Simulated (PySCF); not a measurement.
# C₈H₇N: a tour of settings, part 2 of 2

PySCF 2.14.0. Atoms count from 0. The steps go on from the part before.

### Step 5. NMR shieldings: PBE0/ANO-RCC-VDZP

The job: settings as JSON, then the geometry in Å.

```
{"job": {"kind": "nmr", "xc": "PBE0", "basis": "ANO-RCC-VDZP", "pop": true, "scf": {"level_shift": 0.3, "aux": "def2-universal-jkfit"}}, "charge": 0, "multiplicity": 1}
C     -2.471952     1.872440     0.898602
C     -1.471738     1.301824     0.555700
C     -0.309464     0.610225     0.138962
C      0.809492     1.319229    -0.288685
C      1.943727     0.654914    -0.713072
C      1.966236    -0.731931    -0.710071
C      0.864883    -1.449422    -0.286623
C     -0.289095    -0.797844     0.145807
N     -1.362655    -1.505904     0.632896
H     -3.332376     2.389335     1.203428
H      0.772481     2.399012    -0.286223
H      2.805915     1.212765    -1.045907
H      2.848519    -1.258975    -1.043029
H      0.885348    -2.530396    -0.285904
H     -2.232519    -1.002770     0.705749
H     -1.434401    -2.473556     0.366961
```

Method: GIAO PBE0/ANO-RCC-VDZP NMR shielding, non-relativistic, gas phase.

Standard output:

```text
final grid: 138264 points
cycle   1  E = -363.3689552734  dE =  1.710e+00  |g| = 4.069e-01  |ddm| = 5.896e+00
cycle   2  E = -363.4133410773  dE = -4.439e-02  |g| = 1.962e-01  |ddm| = 4.828e-01
cycle   3  E = -363.4221348478  dE = -8.794e-03  |g| = 4.509e-02  |ddm| = 1.894e-01
cycle   4  E = -363.4226624854  dE = -5.276e-04  |g| = 2.121e-02  |ddm| = 7.012e-02
cycle   5  E = -363.4227828945  dE = -1.204e-04  |g| = 5.676e-03  |ddm| = 2.113e-02
cycle   6  E = -363.4227936083  dE = -1.071e-05  |g| = 1.422e-03  |ddm| = 7.772e-03
cycle   7  E = -363.4227947911  dE = -1.183e-06  |g| = 5.137e-04  |ddm| = 3.571e-03
cycle   8  E = -363.4227950147  dE = -2.237e-07  |g| = 2.757e-04  |ddm| = 1.565e-03
cycle   9  E = -363.4227950795  dE = -6.474e-08  |g| = 1.200e-04  |ddm| = 8.129e-04
cycle  10  E = -363.4227950991  dE = -1.966e-08  |g| = 7.275e-05  |ddm| = 4.692e-04
cycle  11  E = -363.4227951060  dE = -6.864e-09  |g| = 4.270e-05  |ddm| = 2.634e-04
cycle  12  E = -363.4227951084  dE = -2.432e-09  |g| = 2.487e-05  |ddm| = 1.567e-04
cycle  13  E = -363.4227951093  dE = -8.438e-10  |g| = 1.360e-05  |ddm| = 9.140e-05
level shift removed, Fock matrix diagonalised once more
converged SCF energy = -363.4227951093

GIAO shielding tensors (ppm)
atom      isotropic    diamagn.    paramagn.     s11        s22        s33       span
  0 C      107.245     264.176    -156.931     46.348     73.092    202.296    155.948
  1 C      110.542     252.312    -141.770     16.552     19.440    295.635    279.083
  2 C       86.211     255.496    -169.285     13.042     75.724    169.868    156.825
  3 C       53.945     250.661    -196.716    -51.555     42.089    171.300    222.855
  4 C       73.686     249.604    -175.918    -25.036     62.342    183.751    208.787
  5 C       59.262     248.846    -189.584    -46.833     44.077    180.543    227.376
  6 C       78.641     252.049    -173.408     -5.710     69.792    171.841    177.550
  7 C       39.075     251.123    -212.049    -49.922      6.600    160.546    210.467
  8 N      192.517     308.734    -116.217    157.548    179.108    240.895     83.347
  9 H       27.980      34.716      -6.736     23.175     24.456     36.308     13.133
 10 H       23.926      31.643      -7.717     20.830     22.749     28.198      7.368
 11 H       24.818      30.142      -5.324     21.799     25.389     27.266      5.467
 12 H       24.271      29.912      -5.641     21.589     24.240     26.984      5.395
 13 H       24.937      32.317      -7.380     21.455     24.580     28.777      7.321
 14 H       27.054      32.547      -5.493     19.121     27.997     34.044     14.923
 15 H       27.947      32.157      -4.210     21.308     26.425     36.107     14.799
```

It took 39 s on 1 thread of Arm Neoverse V2, shared host; peak memory 0.8 GiB.

In short: δ C7 151.3, C3 136.4, C5 131.1, C4 116.7, H10 7.84, H12 7.49 ppm.

### Step 6. NMR shieldings: B97-D/pcSseg-1

The job, as its differences from that of step 5:

```diff
@@ -1,2 +1,2 @@
-{"job": {"kind": "nmr", "xc": "PBE0", "basis": "ANO-RCC-VDZP", "pop": true, "scf": {"level_shift": 0.3, "aux": "def2-universal-jkfit"}}, "charge": 0, "multiplicity": 1}
+{"job": {"kind": "nmr", "xc": "B97-D", "basis": "pcSseg-1", "pop": true, "scf": {"guess": "1e", "diis": false, "max_cycle": 60}}, "charge": 0, "multiplicity": 1}
 C     -2.471952     1.872440     0.898602
```

Level: GIAO B97-D/pcSseg-1 NMR shielding, non-relativistic, gas phase.

Standard output:

```text
final grid: 138264 points
cycle   1  E = -189.7028210039  dE =  7.079e+01  |g| = 1.884e+01  |ddm| = 2.543e+02
cycle   2  E = -225.0439756324  dE = -3.534e+01  |g| = 1.722e+01  |ddm| = 2.557e+02
cycle   3  E = 6.7427642404  dE =  2.318e+02  |g| = 2.188e+01  |ddm| = 2.631e+02
cycle   4  E = -146.9051166232  dE = -1.536e+02  |g| = 1.961e+01  |ddm| = 2.637e+02
cycle   5  E = 170.3485699106  dE =  3.173e+02  |g| = 2.860e+01  |ddm| = 1.020e+02
cycle   6  E = -65.6734161689  dE = -2.360e+02  |g| = 2.299e+01  |ddm| = 1.023e+02
cycle   7  E = 179.1384926968  dE =  2.448e+02  |g| = 2.997e+01  |ddm| = 1.322e+02
cycle   8  E = -51.3281596970  dE = -2.305e+02  |g| = 2.285e+01  |ddm| = 1.321e+02
cycle   9  E = 144.8568544975  dE =  1.962e+02  |g| = 2.821e+01  |ddm| = 1.420e+02
cycle  10  E = -48.6837387821  dE = -1.935e+02  |g| = 2.270e+01  |ddm| = 1.420e+02
[... 40 cycles left out ...]
cycle  51  E = 65.7106003674  dE =  5.994e+01  |g| = 2.581e+01  |ddm| = 3.328e+01
cycle  52  E = 5.7746438260  dE = -5.994e+01  |g| = 2.575e+01  |ddm| = 3.328e+01
cycle  53  E = 65.7106003674  dE =  5.994e+01  |g| = 2.581e+01  |ddm| = 3.328e+01
cycle  54  E = 5.7746438260  dE = -5.994e+01  |g| = 2.575e+01  |ddm| = 3.328e+01
cycle  55  E = 65.7106003674  dE =  5.994e+01  |g| = 2.581e+01  |ddm| = 3.328e+01
cycle  56  E = 5.7746438261  dE = -5.994e+01  |g| = 2.575e+01  |ddm| = 3.328e+01
cycle  57  E = 65.7106003674  dE =  5.994e+01  |g| = 2.581e+01  |ddm| = 3.328e+01
cycle  58  E = 5.7746438260  dE = -5.994e+01  |g| = 2.575e+01  |ddm| = 3.328e+01
cycle  59  E = 65.7106003674  dE =  5.994e+01  |g| = 2.581e+01  |ddm| = 3.328e+01
cycle  60  E = 5.7746438260  dE = -5.994e+01  |g| = 2.575e+01  |ddm| = 3.328e+01
SCF not converged, last energy = 5.7746438260
```

Wall time 93 s (1 thread of Arm Neoverse V2, shared host); peak memory 0.63 GiB.

Why it failed: The SCF swings between two densities 59.94 Eh apart: plain iteration without DIIS overshoots. Cure: turn DIIS on. Numbers printed on the way are no properties of the molecule.

### Step 7. Side by side: NMR shifts

Shifts (ppm) of some atoms, chosen among heavy atoms and hydrogens apart, means over like atoms, with basis size and wall time:

| run | C3 | C5 | C4 | C0 | C1 | H14 | H9 | functions | time |
| --- | --- | --- | --- | --- | --- | --- | --- | --- | --- |
| PBE0/pcSseg-1 | 141.1 | 136.1 | 121.5 | 91.1 | 86.0 | 4.18 | 3.05 | 188 | 33 s |
| PBE0/6-311G** | 139.5 | 134.8 | 120.2 | 89.2 | 85.0 | 4.00 | 2.92 | 204 | 22 s |
| PBE0/ANO-RCC-VDZP | 136.4 | 131.1 | 116.7 | 83.1 | 79.8 | 4.26 | 3.78 | 161 | 39 s |

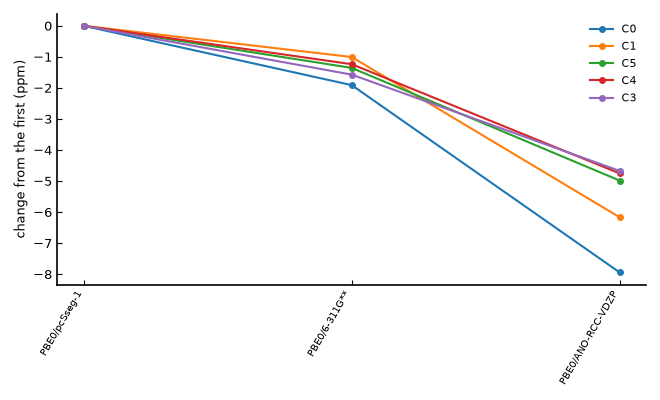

How five of the tabulated atoms move from run to run.

### Step 8. Summary of results

What follows sums up all 2 parts.

```
                                                              quantity                                                     value
                                13C shifts against TMS (PBE0/pcSseg-1)  155.0, 141.1, 136.1, 121.5, 116.3, 107.4, 91.1, 86.0 ppm
1H shifts against TMS (PBE0/pcSseg-1, means over atoms taken as alike)                    7.71, 7.41, 6.84, 6.76, 4.18, 3.05 ppm
                                15N shifts against NH3 (PBE0/pcSseg-1)                                                  81.0 ppm
                                 surface potential, least and greatest                                        -1.01 V and 1.81 V
                          largest coupling of the table (PBE0/6-31G-J)                                   1J(C,H) C0–H9, 257.5 Hz
                                              range of the shift of C0                                          83.1 to 91.1 ppm
                                         property runs in this session           5, of which 1 failed and 0 gave unsound results
```

**Reading.** Single values in the summary come from the first run of each kind that ended normally (PBE0/pcSseg-1; PBE0/6-31G-J), which need not be the best level. At PBE0/pcSseg-1: The widest tensor belongs to C1: span 298 ppm, with a paramagnetic part of -146 ppm. NICS(1)zz of -23 ppm above the planar ring from C2 marks a diatropic (aromatic) ring current. At PBE0/pcSseg-1, counted by nearest atom on the grid, the HOMO lies on N8 23 %; C2, C4 about 15 % each, the LUMO on C5 18 %; C0, C2, C3 about 14 % each. Of the pairs tabulated at PBE0/6-31G-J, C0–H9 couples most strongly (257.5 Hz; Fermi contact 258.3 Hz). In ppm, C0 moves most: its shift spreads over 7.9 ppm, from 83.1 (PBE0/ANO-RCC-VDZP) to 91.1 (PBE0/pcSseg-1).
